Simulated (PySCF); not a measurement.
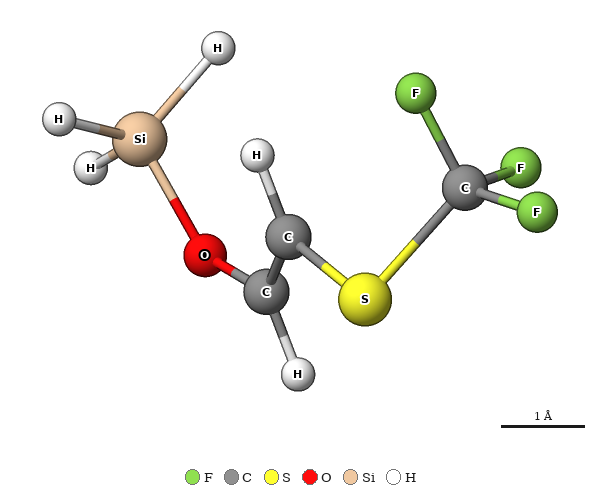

The input geometry (ball-and-stick view, seen at a tilt). Bond lengths as drawn: C–C 1.33 Å, C–F 1.33 to 1.34 Å, C–H 1.08 Å, C–O 1.32 Å, C–S 1.77 to 1.83 Å, H–Si 1.45 to 1.46 Å and O–Si 1.64 Å.

# Spin–spin coupling calculation, with input and output: C$_{3}$H$_{5}$F$_{3}$OSSi

The run: spin–spin coupling calculation of C$_{3}$H$_{5}$F$_{3}$OSSi. Method and program: CAM-B3LYP/cc-pVDZ indirect spin-spin coupling, non-relativistic, IEF-PCM benzene (PySCF 2.14.0).

The geometry comes from this level: GFN2-xTB. It belongs to a series of runs on one base structure; here: solvent benzene; CAM-B3LYP/cc-pVDZ; damp 0.2.

## Input
```
{"job": {"kind": "j", "xc": "CAM-B3LYP", "basis": "cc-pVDZ", "solvent": "benzene", "scf": {"damp": 0.2}}, "charge": 0, "multiplicity": 1}
F      2.399616     0.876047    -1.042477
C      2.816915     0.526660     0.177021
F      2.515248     1.543949     0.988773
F      4.138014     0.417074     0.139921
S      2.047301    -1.037888     0.736977
C      0.371762    -0.491239     0.639305
C     -0.539188    -1.212060    -0.007450
O     -1.831988    -0.935818    -0.085524
Si    -2.762162     0.291707     0.486364
H      0.138529     0.411717     1.179913
H     -0.261587    -2.126065    -0.521789
H     -4.048933    -0.183398     0.010220
H     -2.652197     0.362143     1.943101
H     -2.332007     1.556697    -0.106472
```

The first line tells a small driver script what to run in PySCF; the rest is the geometry in Å.

Machine: 1 CPU thread, shared host.

Command:
```bash
OMP_NUM_THREADS=1 python <driver script> task.json out
```

## Log
```
final grid: 130176 points
cycle   1  E = -1179.3826804993  dE =  1.664e+00  |g| = 1.149e+00  |ddm| = 6.674e+00
cycle   2  E = -1179.2309741836  dE =  1.517e-01  |g| = 1.539e+00  |ddm| = 3.555e+00
cycle   3  E = -1179.6296550574  dE = -3.987e-01  |g| = 7.848e-02  |ddm| = 1.997e+00
cycle   4  E = -1179.6304183991  dE = -7.633e-04  |g| = 5.893e-02  |ddm| = 2.097e-01
cycle   5  E = -1179.6311926266  dE = -7.742e-04  |g| = 9.899e-03  |ddm| = 9.367e-02
cycle   6  E = -1179.6312141119  dE = -2.149e-05  |g| = 3.010e-03  |ddm| = 2.064e-02
cycle   7  E = -1179.6312160845  dE = -1.973e-06  |g| = 8.081e-04  |ddm| = 6.042e-03
cycle   8  E = -1179.6312162649  dE = -1.803e-07  |g| = 2.561e-04  |ddm| = 1.830e-03
cycle   9  E = -1179.6312162834  dE = -1.853e-08  |g| = 8.656e-05  |ddm| = 5.961e-04
cycle  10  E = -1179.6312162855  dE = -2.142e-09  |g| = 1.629e-05  |ddm| = 1.949e-04
cycle  11  E = -1179.6312162857  dE = -1.337e-10  |g| = 6.298e-06  |ddm| = 5.606e-05
converged SCF energy = -1179.6312162857

Indirect spin-spin couplings (Hz)
  i      j    bonds     total        FC       PSO       DSO        SD
  0 F    1 C    1   -277.877  -253.259   -31.551     1.623     5.311
  0 F    2 F    2     89.437   109.360   -59.253     0.052    39.278
  0 F    3 F    2    102.848    90.286   -28.002    -0.089    40.653
  0 F    4 S    2      0.085     1.317    -5.550     0.008     4.310
  0 F    5 C    3      0.085     0.578    -0.769     0.254     0.022
  0 F    9 H    4      0.732     0.320     0.277     0.316    -0.181
  0 F   10 H    5     -0.447    -0.257    -0.219     0.055    -0.026
  0 F   11 H    7     -0.325    -0.020     0.130    -0.443     0.007
  0 F   13 H    7      0.279     0.024    -0.260     0.489     0.027
  1 C    2 F    1   -268.959  -245.544   -30.499     1.619     5.464
  1 C    3 F    1   -252.757  -229.048   -30.706     1.593     5.404
  1 C    9 H    3      1.897     1.765    -0.240     0.372         -
  1 C   10 H    4     -1.508    -1.464     0.017    -0.060         -
  1 C   12 H    6      0.238     0.248     0.012    -0.022         -
  1 C   13 H    6      0.154     0.118    -0.021     0.057         -
  2 F    3 F    2    109.393    94.107   -26.119    -0.088    41.493
  2 F    4 S    2      1.854     2.644    -5.136     0.007     4.338
  2 F    5 C    3      3.883     4.355    -0.667     0.241    -0.046
  2 F    6 C    4      0.781     0.652     0.259    -0.120    -0.011
  2 F    7 O    5     -0.241    -0.242    -0.031     0.047    -0.016
  2 F    9 H    4      1.865     1.076    -0.999     1.840    -0.052
  2 F   10 H    5      0.305     0.741     0.692    -0.951    -0.176
  2 F   11 H    7     -0.321     0.047     0.183    -0.548    -0.003
  2 F   13 H    7      0.229     0.019    -0.222     0.419     0.012
  3 F    4 S    2     11.742    17.628    -7.337     0.011     1.440
  3 F    5 C    3      6.344     6.496     0.025    -0.312     0.135
  3 F    6 C    4      2.391     2.447     0.566    -0.239    -0.384
  3 F    7 O    5     -0.403    -0.394    -0.366     0.110     0.247
  3 F    9 H    4     -0.988     0.031     0.208    -1.197    -0.030
  3 F   10 H    5     -0.538    -0.170     0.534    -0.781    -0.121
  3 F   11 H    7     -0.364     0.008     0.341    -0.708    -0.005
  3 F   12 H    7     -0.226     0.013     0.315    -0.544    -0.011
  3 F   13 H    7     -0.165     0.048     0.267    -0.475    -0.005
  4 S    9 H    2      1.201     1.353    -0.132    -0.020         -
  4 S   10 H    3      0.866     0.886    -0.068     0.048         -
  5 C    8 Si   3     -3.450    -3.330    -0.061    -0.010    -0.049
  5 C    9 H    1    165.490   164.324    -0.136     1.303         -
  5 C   10 H    2      5.270     6.477    -0.979    -0.228         -
  5 C   11 H    4     -0.612    -0.383     0.098    -0.328         -
  5 C   12 H    4      0.446     0.348    -0.070     0.168         -
  5 C   13 H    4      0.472     0.391    -0.060     0.142         -
  6 C    8 Si   2      0.808     0.590     0.222     0.062    -0.066
  6 C    9 H    2     -1.126     0.299    -1.216    -0.209         -
  6 C   10 H    1    173.528   172.745    -0.413     1.196         -
  6 C   11 H    3      4.208     4.529     0.159    -0.480         -
  6 C   12 H    3     -0.306    -0.150    -0.032    -0.124         -
  6 C   13 H    3     -0.546    -0.388    -0.027    -0.132         -
  7 O    8 Si   1    -10.008    -6.705    -3.766     0.058     0.404
  7 O    9 H    3     -1.162    -1.430     0.302    -0.034         -
  7 O   10 H    2    -15.999   -16.196     0.110     0.087         -
  7 O   11 H    2    -14.863   -14.844    -0.031     0.013         -
  7 O   12 H    2     -2.333    -2.447    -0.034     0.148         -
  7 O   13 H    2     -2.627    -2.729    -0.042     0.145         -
  8 Si  10 H    3     -6.688    -6.711    -0.283     0.397    -0.091
  8 Si  11 H    1   -212.043  -212.591     1.239    -0.257    -0.433
  8 Si  12 H    1   -190.468  -190.979     1.133    -0.267    -0.355
  8 Si  13 H    1   -193.410  -193.929     1.151    -0.268    -0.363
  9 H   10 H    3      7.219     8.411     1.594    -2.787         -
  9 H   11 H    5     -0.995     0.009     0.309    -1.313         -
  9 H   12 H    5      0.769    -0.063    -0.859     1.691         -
  9 H   13 H    5      0.804     0.105    -0.752     1.452         -
 10 H   11 H    4     -0.846    -0.334     0.752    -1.264         -
 10 H   12 H    4     -0.256     0.346     0.850    -1.451         -
 10 H   13 H    4     -0.271     0.319     0.826    -1.416         -
 11 H   12 H    2      8.294    10.229     0.500    -2.434         -
 11 H   13 H    2      8.656    10.598     0.499    -2.441         -
 12 H   13 H    2      9.794    11.366     0.422    -1.994         -
```

## Key numbers

- outcome: converged
- total energy: −1179.631216 hartree
- HOMO: −7.93 eV
- LUMO: 1.15 eV
- dipole moment: 2.65 D
- wall time: 2.4 min
- peak memory: 0.98 GiB

## Notes

Settings chosen away from the usual ones: solvent benzene; CAM-B3LYP/cc-pVDZ; damp 0.2.
